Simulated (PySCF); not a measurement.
# Geometry relaxation, with input and output: C2H10N2Sn2

- system: C2H10N2Sn2 (cyclo-(H2SnNMe)2)
- method: PBE0-D3(BJ)/def2-SVP geometry optimisation, gas phase (PySCF 2.14.0)

It belongs to a series of runs on one base structure; here: H, n=2.

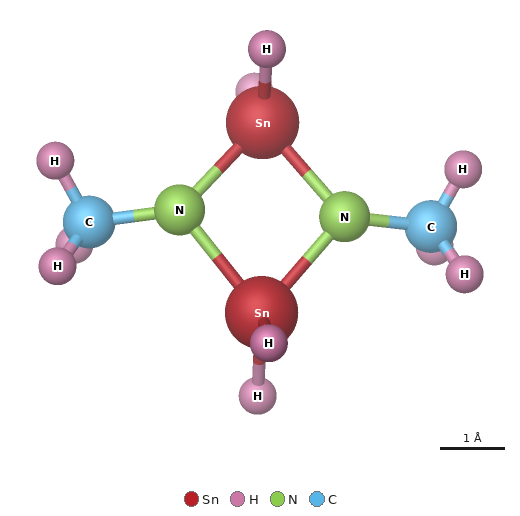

*The structure as given in the input (ball-and-stick view, seen at a tilt). Sticks mark near contacts.*

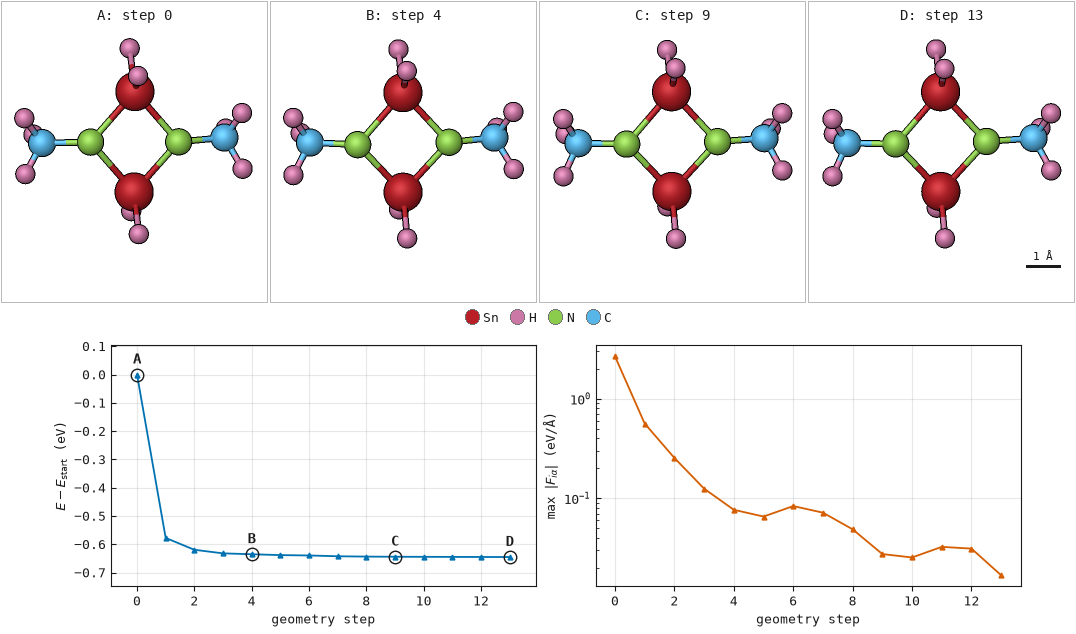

*Frames of the relaxation (ball-and-stick view, seen at a tilt) above the curves, on which the letters mark them (steps are counted from 0).*

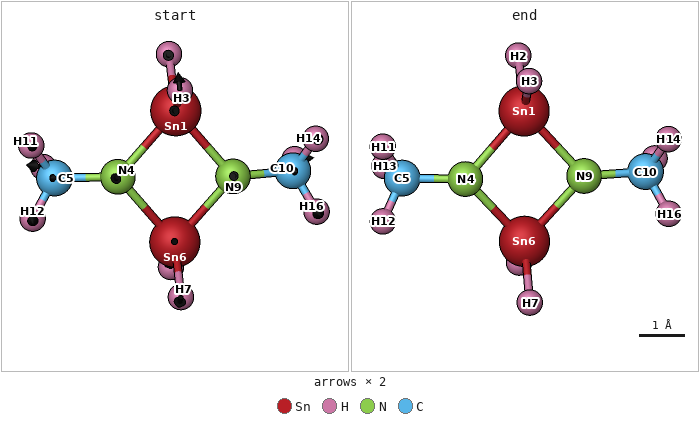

*Before (left) and after (right) the relaxation, at one scale (ball-and-stick view, seen at a tilt). The black arrows give the displacements, magnified 2 times.*

The largest move after the best rigid fit is that of H13, 0.26 Å. Largest moves by element: H 0.26 Å, N 0.16 Å, Sn 0.15 Å, C 0.09 Å. Among the contacts that change: Sn1–H3 1.554 → 1.722 Å, C10–H14 1.045 → 1.106 Å, Sn1–N4 2.003 → 2.050 Å, C5–H12 1.061 → 1.105 Å. Among the angles that change: C5–N4–Sn6 121.3° → 130.1°, N4–Sn6–H8 121.8° → 116.3°, H2–Sn1–H3 115.1° → 110.2°. After 13 geometry steps the energy has fallen by 0.645 eV. The largest force component goes from 2.7 to 0.017 eV/Å. (Atoms are counted from 1 in the order of the input.)

The input and output of the run follow.

Input file
```
{"job": {"xc": "PBE0", "basis": "def2-SVP", "d3": "d3bj", "grid": 1, "maxiter": 40, "shake": 0.03, "kind": "geom"}, "charge": 0, "multiplicity": 1}
Sn     1.412050    -0.163050     0.720680
H      2.191010     1.340100     1.119830
H      2.173230    -1.439730     1.172900
N     -0.525660    -0.290580     1.211990
C     -1.281460     0.147450     2.395740
Sn    -1.355720    -0.194100    -0.705300
H     -2.123100    -1.639060    -1.086600
H     -2.231070     1.164780    -1.234630
N      0.636070    -0.335120    -1.141740
C      1.259710     0.052870    -2.404900
H     -0.746730    -0.205250     3.319720
H     -2.266270    -0.235270     2.489290
H     -1.423300     1.287530     2.468060
H      2.242810    -0.300950    -2.435320
H      1.278980     1.112440    -2.572430
H      0.725080    -0.335980    -3.250870
```

The first line tells a small driver script what to run in PySCF; the rest is the geometry in Å.

Run as:
```bash
OMP_NUM_THREADS=1 python <driver script> task.json out
```

Log
```
step   0  E = -619.88479479  max force = 0.051918
step   1  E = -619.90601608  max force = 0.010972
step   2  E = -619.90755744  max force = 0.004954
step   3  E = -619.90802100  max force = 0.002436
step   4  E = -619.90813733  max force = 0.001494
step   5  E = -619.90824808  max force = 0.001279
step   6  E = -619.90829705  max force = 0.001628
step   7  E = -619.90840083  max force = 0.001399
step   8  E = -619.90844287  max force = 0.000951
step   9  E = -619.90846282  max force = 0.000537
step  10  E = -619.90847226  max force = 0.000497
step  11  E = -619.90848280  max force = 0.000634
step  12  E = -619.90849192  max force = 0.000608
step  13  E = -619.90849904  max force = 0.000328
optimisation converged
```

Trajectory as extended XYZ (Å, eV, eV/Å), 14 frames, from step=0 to step=13
```
16
Properties=species:S:1:pos:R:3:forces:R:3 step=0 energy=-16867.92444
Sn    1.4121   -0.1631    0.7207   -0.9241   2.5407  -0.6308
H     2.1910    1.3401    1.1198   -0.0014  -0.1395  -0.0660
H     2.1732   -1.4397    1.1729    1.6935  -2.4319   0.9160
N    -0.5257   -0.2906    1.2120   -2.6697   0.4759   0.8120
C    -1.2815    0.1474    2.3957    2.5070   1.3361   0.0815
Sn   -1.3557   -0.1941   -0.7053    1.0166  -0.2979   0.8468
H    -2.1231   -1.6391   -1.0866   -0.4442  -0.4132  -0.1783
H    -2.2311    1.1648   -1.2346   -0.1255   0.3121  -0.0153
N     0.6361   -0.3351   -1.1417    0.3284   0.3430  -1.5221
C     1.2597    0.0529   -2.4049   -1.7996  -0.0124   1.5291
H    -0.7467   -0.2052    3.3197   -0.3332   0.4250  -0.3653
H    -2.2663   -0.2353    2.4893   -1.4314  -0.9278  -0.2639
H    -1.4233    1.2875    2.4681    0.3493  -1.0760   0.0721
H     2.2428   -0.3009   -2.4353    2.1047  -0.7614  -0.3043
H     1.2790    1.1124   -2.5724    0.1881   1.3210  -0.0898
H     0.7251   -0.3360   -3.2509   -0.4585  -0.6938  -0.8217
16
Properties=species:S:1:pos:R:3:forces:R:3 step=1 energy=-16868.50190
Sn    1.4031   -0.1306    0.7176   -0.1141  -0.5642   0.1996
H     2.1864    1.3581    1.0981    0.0620   0.0039   0.0114
H     2.3327   -1.5419    1.2446   -0.2656   0.5443  -0.1715
N    -0.5964   -0.2666    1.2606    0.0289   0.1534  -0.4753
C    -1.3101    0.1640    2.4371    0.2013   0.0744  -0.0257
Sn   -1.3397   -0.1933   -0.6698    0.2074  -0.4411   0.0166
H    -2.1902   -1.6526   -1.0729    0.0136   0.2188   0.0058
H    -2.2268    1.2020   -1.1866    0.0779  -0.0185   0.0681
N     0.6594   -0.3174   -1.1965   -0.0609   0.2080  -0.0373
C     1.2752    0.0614   -2.4567   -0.3372  -0.0187   0.4163
H    -0.8040   -0.1675    3.3614   -0.0074  -0.0259   0.0061
H    -2.3226   -0.2765    2.4682   -0.0102  -0.0393   0.0399
H    -1.4427    1.2638    2.5268    0.0114  -0.0239   0.0209
H     2.3102   -0.3125   -2.5196    0.0474  -0.0205  -0.0524
H     1.3056    1.1558   -2.6384    0.0748  -0.0085  -0.0163
H     0.7254   -0.3803   -3.3076    0.0704  -0.0423  -0.0061
16
Properties=species:S:1:pos:R:3:forces:R:3 step=2 energy=-16868.54384
Sn    1.3832   -0.1308    0.7168    0.0820  -0.2325   0.1630
H     2.1739    1.3560    1.1021    0.0178  -0.0020  -0.0058
H     2.3139   -1.5011    1.2432   -0.0870   0.2200  -0.0657
N    -0.6025   -0.2674    1.2352   -0.0907   0.1517  -0.0977
C    -1.2931    0.1641    2.4218    0.0535  -0.0924   0.0653
Sn   -1.3437   -0.2070   -0.6775    0.0246  -0.2547  -0.1112
H    -2.2075   -1.6384   -1.0902   -0.0487   0.0460  -0.0217
H    -2.2172    1.1940   -1.1836    0.0323   0.0420   0.0389
N     0.6458   -0.3184   -1.1885    0.0017   0.1509  -0.0795
C     1.2663    0.0598   -2.4352   -0.0690  -0.0746   0.1109
H    -0.7739   -0.1776    3.3347   -0.0024  -0.0200   0.0352
H    -2.3071   -0.2766    2.4712    0.0343   0.0252   0.0384
H    -1.4163    1.2618    2.5239   -0.0074   0.0389  -0.0099
H     2.3040   -0.3170   -2.4925   -0.0157   0.0171  -0.0417
H     1.3082    1.1542   -2.6222    0.0232  -0.0290  -0.0082
H     0.7317   -0.3895   -3.2928    0.0513   0.0135  -0.0104
16
Properties=species:S:1:pos:R:3:forces:R:3 step=3 energy=-16868.55646
Sn    1.3649   -0.1266    0.7180    0.0021   0.0521   0.0203
H     2.1585    1.3598    1.1043   -0.0147   0.0115  -0.0190
H     2.3028   -1.4571    1.2468    0.0785  -0.0836   0.0323
N    -0.6184   -0.2655    1.2251   -0.1253   0.1029  -0.0450
C    -1.2833    0.1598    2.4299    0.0249  -0.0708   0.0416
Sn   -1.3536   -0.2199   -0.6947    0.0257  -0.1044  -0.0091
H    -2.2397   -1.6291   -1.1232   -0.0301  -0.0072  -0.0110
H    -2.2112    1.1953   -1.1891    0.0196   0.0374   0.0247
N     0.6382   -0.3186   -1.1926   -0.0262   0.0792   0.0343
C     1.2692    0.0527   -2.4307    0.0654  -0.0509  -0.0546
H    -0.7488   -0.1920    3.3315    0.0086  -0.0040  -0.0079
H    -2.2982   -0.2741    2.5049    0.0227   0.0186  -0.0094
H    -1.3968    1.2585    2.5411   -0.0081   0.0061  -0.0091
H     2.3084   -0.3231   -2.4830   -0.0226   0.0063   0.0099
H     1.3203    1.1453   -2.6240   -0.0119  -0.0061   0.0000
H     0.7532   -0.3993   -3.2979   -0.0087   0.0129   0.0019
16
Properties=species:S:1:pos:R:3:forces:R:3 step=4 energy=-16868.55962
Sn    1.3601   -0.1201    0.7199   -0.0069   0.0285  -0.0014
H     2.1487    1.3705    1.1012   -0.0182   0.0073  -0.0142
H     2.3079   -1.4459    1.2522    0.0511  -0.0566   0.0237
N    -0.6261   -0.2609    1.2192   -0.0385   0.0768  -0.0035
C    -1.2809    0.1560    2.4315    0.0081  -0.0570   0.0380
Sn   -1.3566   -0.2212   -0.6994   -0.0039  -0.0542  -0.0297
H    -2.2541   -1.6224   -1.1343   -0.0100  -0.0020  -0.0041
H    -2.2053    1.2035   -1.1856    0.0172   0.0205   0.0167
N     0.6360   -0.3157   -1.1918   -0.0166   0.0605   0.0326
C     1.2711    0.0472   -2.4299    0.0589  -0.0458  -0.0647
H    -0.7384   -0.2026    3.3257    0.0004   0.0041  -0.0049
H    -2.2949   -0.2772    2.5120    0.0016   0.0079  -0.0059
H    -1.3936    1.2544    2.5498   -0.0042   0.0007  -0.0029
H     2.3096   -0.3305   -2.4776   -0.0135   0.0018   0.0125
H     1.3249    1.1384   -2.6293   -0.0123   0.0003   0.0039
H     0.7574   -0.4076   -3.2970   -0.0133   0.0071   0.0040
16
Properties=species:S:1:pos:R:3:forces:R:3 step=5 energy=-16868.56263
Sn    1.3533   -0.1028    0.7215   -0.0053  -0.0421  -0.0091
H     2.1287    1.3966    1.0921   -0.0101   0.0081  -0.0030
H     2.3176   -1.4231    1.2605   -0.0053   0.0143  -0.0004
N    -0.6363   -0.2489    1.2134    0.0657   0.0431   0.0125
C    -1.2795    0.1452    2.4392   -0.0237  -0.0321  -0.0084
Sn   -1.3592   -0.2145   -0.7076   -0.0305   0.0162   0.0015
H    -2.2725   -1.6025   -1.1525    0.0058  -0.0061   0.0009
H    -2.1908    1.2259   -1.1795    0.0065   0.0025   0.0008
N     0.6338   -0.3068   -1.1917    0.0040   0.0383   0.0248
C     1.2760    0.0329   -2.4336    0.0084  -0.0334  -0.0326
H    -0.7261   -0.2252    3.3216   -0.0006   0.0032  -0.0008
H    -2.2912   -0.2913    2.5230   -0.0132  -0.0070  -0.0015
H    -1.3961    1.2413    2.5746    0.0037  -0.0026   0.0021
H     2.3115   -0.3520   -2.4711    0.0020  -0.0026   0.0050
H     1.3356    1.1209   -2.6481   -0.0020   0.0020   0.0046
H     0.7606   -0.4295   -3.2955   -0.0054  -0.0018   0.0037
16
Properties=species:S:1:pos:R:3:forces:R:3 step=6 energy=-16868.56397
Sn    1.3523   -0.0893    0.7220    0.0002  -0.0550  -0.0173
H     2.1199    1.4156    1.0869   -0.0069   0.0027   0.0012
H     2.3234   -1.4058    1.2638   -0.0175   0.0319  -0.0048
N    -0.6373   -0.2395    1.2116    0.0837   0.0328   0.0159
C    -1.2804    0.1361    2.4429   -0.0338  -0.0234  -0.0163
Sn   -1.3596   -0.2033   -0.7089   -0.0317   0.0255   0.0024
H    -2.2792   -1.5868   -1.1575    0.0107   0.0013   0.0026
H    -2.1828    1.2447   -1.1740    0.0022  -0.0077  -0.0043
N     0.6335   -0.2987   -1.1908    0.0074   0.0349   0.0100
C     1.2783    0.0218   -2.4372   -0.0176  -0.0276  -0.0001
H    -0.7232   -0.2416    3.3196   -0.0029   0.0023   0.0031
H    -2.2899   -0.3065    2.5226   -0.0103  -0.0078   0.0019
H    -1.4029    1.2299    2.5910    0.0045  -0.0034   0.0040
H     2.3110   -0.3704   -2.4690    0.0078  -0.0033  -0.0014
H     1.3439    1.1069   -2.6636    0.0040   0.0015   0.0018
H     0.7587   -0.4469   -3.2930    0.0002  -0.0047   0.0015
16
Properties=species:S:1:pos:R:3:forces:R:3 step=7 energy=-16868.56679
Sn    1.3534   -0.0496    0.7214    0.0041  -0.0627  -0.0232
H     2.1020    1.4680    1.0724    0.0035  -0.0017   0.0087
H     2.3403   -1.3531    1.2698   -0.0242   0.0413  -0.0064
N    -0.6342   -0.2111    1.2092    0.0719   0.0205   0.0131
C    -1.2848    0.1089    2.4517   -0.0348  -0.0084  -0.0239
Sn   -1.3593   -0.1651   -0.7094   -0.0127   0.0232   0.0204
H    -2.2916   -1.5384   -1.1647    0.0071   0.0074   0.0004
H    -2.1628    1.2984   -1.1593   -0.0105  -0.0183  -0.0152
N     0.6330   -0.2732   -1.1881    0.0061   0.0295  -0.0208
C     1.2820   -0.0109   -2.4465   -0.0487  -0.0128   0.0564
H    -0.7214   -0.2882    3.3157   -0.0039  -0.0008   0.0059
H    -2.2866   -0.3544    2.5138    0.0005  -0.0052   0.0047
H    -1.4276    1.1944    2.6372    0.0042  -0.0024   0.0042
H     2.3058   -0.4258   -2.4642    0.0157  -0.0039  -0.0135
H     1.3685    1.0642   -2.7094    0.0120   0.0015  -0.0051
H     0.7488   -0.4979   -3.2832    0.0096  -0.0072  -0.0057
16
Properties=species:S:1:pos:R:3:forces:R:3 step=8 energy=-16868.56794
Sn    1.3566   -0.0300    0.7198    0.0055  -0.0401  -0.0182
H     2.0995    1.4916    1.0666    0.0038  -0.0049   0.0069
H     2.3488   -1.3261    1.2709   -0.0117   0.0210  -0.0012
N    -0.6288   -0.1955    1.2098    0.0296   0.0217   0.0025
C    -1.2876    0.0957    2.4546   -0.0184  -0.0067  -0.0107
Sn   -1.3589   -0.1434   -0.7067    0.0059   0.0042   0.0216
H    -2.2948   -1.5139   -1.1626    0.0011   0.0073  -0.0013
H    -2.1577    1.3231   -1.1541   -0.0125  -0.0162  -0.0145
N     0.6324   -0.2589   -1.1868   -0.0013   0.0290  -0.0225
C     1.2821   -0.0272   -2.4502   -0.0310  -0.0071   0.0489
H    -0.7239   -0.3105    3.3143   -0.0020  -0.0012   0.0041
H    -2.2847   -0.3792    2.5045    0.0039  -0.0009   0.0037
H    -1.4419    1.1762    2.6590    0.0019  -0.0003   0.0016
H     2.3010   -0.4546   -2.4627    0.0100  -0.0026  -0.0103
H     1.3817    1.0418   -2.7327    0.0079   0.0009  -0.0049
H     0.7418   -0.5230   -3.2773    0.0072  -0.0043  -0.0055
16
Properties=species:S:1:pos:R:3:forces:R:3 step=9 energy=-16868.56848
Sn    1.3594   -0.0226    0.7178    0.0023  -0.0176  -0.0075
H     2.1033    1.4984    1.0650    0.0032  -0.0014   0.0033
H     2.3520   -1.3153    1.2702    0.0010  -0.0022   0.0029
N    -0.6244   -0.1869    1.2109   -0.0073   0.0253  -0.0047
C    -1.2887    0.0915    2.4557    0.0002  -0.0085   0.0025
Sn   -1.3592   -0.1333   -0.7038    0.0159  -0.0118   0.0165
H    -2.2944   -1.5046   -1.1578   -0.0038   0.0018  -0.0020
H    -2.1610    1.3295   -1.1555   -0.0100  -0.0080  -0.0094
N     0.6313   -0.2512   -1.1865   -0.0074   0.0276  -0.0090
C     1.2811   -0.0336   -2.4512   -0.0005  -0.0074   0.0139
H    -0.7262   -0.3185    3.3145    0.0002  -0.0002   0.0002
H    -2.2836   -0.3889    2.4990    0.0029   0.0017   0.0008
H    -1.4485    1.1696    2.6683    0.0000   0.0007  -0.0010
H     2.2978   -0.4674   -2.4624    0.0010  -0.0003  -0.0026
H     1.3884    1.0323   -2.7430    0.0006   0.0001  -0.0015
H     0.7383   -0.5329   -3.2747    0.0016   0.0000  -0.0023
16
Properties=species:S:1:pos:R:3:forces:R:3 step=10 energy=-16868.56874
Sn    1.3606   -0.0215    0.7164    0.0013  -0.0026   0.0002
H     2.1080    1.4975    1.0653    0.0012  -0.0014   0.0002
H     2.3516   -1.3142    1.2695    0.0048  -0.0125   0.0030
N    -0.6228   -0.1820    1.2113   -0.0205   0.0255  -0.0064
C    -1.2883    0.0924    2.4563    0.0082  -0.0091   0.0090
Sn   -1.3600   -0.1310   -0.7023    0.0149  -0.0179   0.0073
H    -2.2934   -1.5045   -1.1536   -0.0039  -0.0018  -0.0008
H    -2.1675    1.3267   -1.1601   -0.0056  -0.0024  -0.0040
N     0.6299   -0.2472   -1.1868   -0.0074   0.0238   0.0027
C     1.2804   -0.0348   -2.4513    0.0159  -0.0076  -0.0121
H    -0.7259   -0.3190    3.3146    0.0012   0.0005  -0.0014
H    -2.2824   -0.3896    2.4981    0.0004   0.0021  -0.0006
H    -1.4494    1.1697    2.6714   -0.0008   0.0010  -0.0018
H     2.2962   -0.4714   -2.4621   -0.0044   0.0009   0.0026
H     1.3914    1.0299   -2.7462   -0.0035  -0.0006   0.0013
H     0.7373   -0.5349   -3.2742   -0.0021   0.0021   0.0008
16
Properties=species:S:1:pos:R:3:forces:R:3 step=11 energy=-16868.56902
Sn    1.3613   -0.0209    0.7148   -0.0020   0.0089   0.0087
H     2.1142    1.4949    1.0657    0.0011   0.0001  -0.0020
H     2.3490   -1.3158    1.2689    0.0037  -0.0168   0.0003
N    -0.6222   -0.1738    1.2112   -0.0231   0.0223  -0.0040
C    -1.2867    0.0956    2.4578    0.0126  -0.0084   0.0098
Sn   -1.3616   -0.1299   -0.7010    0.0071  -0.0207  -0.0051
H    -2.2915   -1.5075   -1.1479   -0.0012  -0.0051   0.0017
H    -2.1779    1.3198   -1.1685    0.0004   0.0038   0.0026
N     0.6278   -0.2414   -1.1874   -0.0026   0.0155   0.0132
C     1.2797   -0.0360   -2.4517    0.0232  -0.0065  -0.0326
H    -0.7229   -0.3177    3.3143    0.0012   0.0014  -0.0025
H    -2.2801   -0.3878    2.4995   -0.0019   0.0016  -0.0016
H    -1.4487    1.1721    2.6762   -0.0011   0.0005  -0.0018
H     2.2942   -0.4760   -2.4610   -0.0074   0.0016   0.0062
H     1.3949    1.0273   -2.7505   -0.0056  -0.0011   0.0037
H     0.7361   -0.5369   -3.2739   -0.0047   0.0029   0.0035
16
Properties=species:S:1:pos:R:3:forces:R:3 step=12 energy=-16868.56927
Sn    1.3614   -0.0194    0.7137   -0.0038   0.0155   0.0116
H     2.1200    1.4933    1.0656    0.0017  -0.0013  -0.0026
H     2.3444   -1.3183    1.2686   -0.0009  -0.0128  -0.0032
N    -0.6227   -0.1633    1.2107   -0.0124   0.0154  -0.0008
C    -1.2846    0.0997    2.4598    0.0088  -0.0058   0.0060
Sn   -1.3632   -0.1293   -0.7006   -0.0028  -0.0176  -0.0155
H    -2.2889   -1.5120   -1.1420    0.0022  -0.0058   0.0039
H    -2.1878    1.3128   -1.1772    0.0052   0.0063   0.0072
N     0.6260   -0.2345   -1.1879    0.0044   0.0057   0.0148
C     1.2794   -0.0382   -2.4529    0.0146  -0.0037  -0.0313
H    -0.7181   -0.3160    3.3133    0.0006   0.0013  -0.0013
H    -2.2773   -0.3850    2.5022   -0.0031   0.0004  -0.0012
H    -1.4475    1.1751    2.6824   -0.0007   0.0006  -0.0009
H     2.2921   -0.4819   -2.4597   -0.0058   0.0011   0.0055
H     1.3983    1.0234   -2.7563   -0.0041  -0.0012   0.0037
H     0.7341   -0.5404   -3.2732   -0.0040   0.0020   0.0039
16
Properties=species:S:1:pos:R:3:forces:R:3 step=13 energy=-16868.56947
Sn    1.3611   -0.0168    0.7135   -0.0054   0.0143   0.0090
H     2.1249    1.4931    1.0651    0.0038  -0.0018  -0.0010
H     2.3389   -1.3207    1.2684   -0.0049  -0.0048  -0.0051
N    -0.6236   -0.1527    1.2100    0.0023   0.0079   0.0026
C    -1.2829    0.1037    2.4617    0.0013  -0.0025  -0.0003
Sn   -1.3640   -0.1288   -0.7010   -0.0095  -0.0121  -0.0169
H    -2.2854   -1.5167   -1.1365    0.0042  -0.0035   0.0043
H    -2.1942    1.3080   -1.1837    0.0061   0.0055   0.0076
N     0.6251   -0.2282   -1.1881    0.0084  -0.0026   0.0083
C     1.2790   -0.0412   -2.4546   -0.0009  -0.0001  -0.0133
H    -0.7135   -0.3142    3.3122   -0.0003   0.0008   0.0001
H    -2.2749   -0.3823    2.5047   -0.0021  -0.0004  -0.0003
H    -1.4469    1.1782    2.6886    0.0001   0.0001   0.0000
H     2.2901   -0.4883   -2.4589   -0.0011  -0.0001   0.0017
H     1.4007    1.0186   -2.7629   -0.0006  -0.0006   0.0015
H     0.7313   -0.5456   -3.2718   -0.0013  -0.0001   0.0018
```

Key numbers

| quantity | value |
| --- | --- |
| outcome | converged |
| total energy | −619.908499 hartree |
| dipole moment | 0.42 D |
| point group | C2v |
| hardware | 1 CPU thread, shared host |
| wall time | 4.9 min |
| peak memory | 0.64 GiB |

Hardware used: one thread of Arm Neoverse V1. The machine was shared with other jobs.
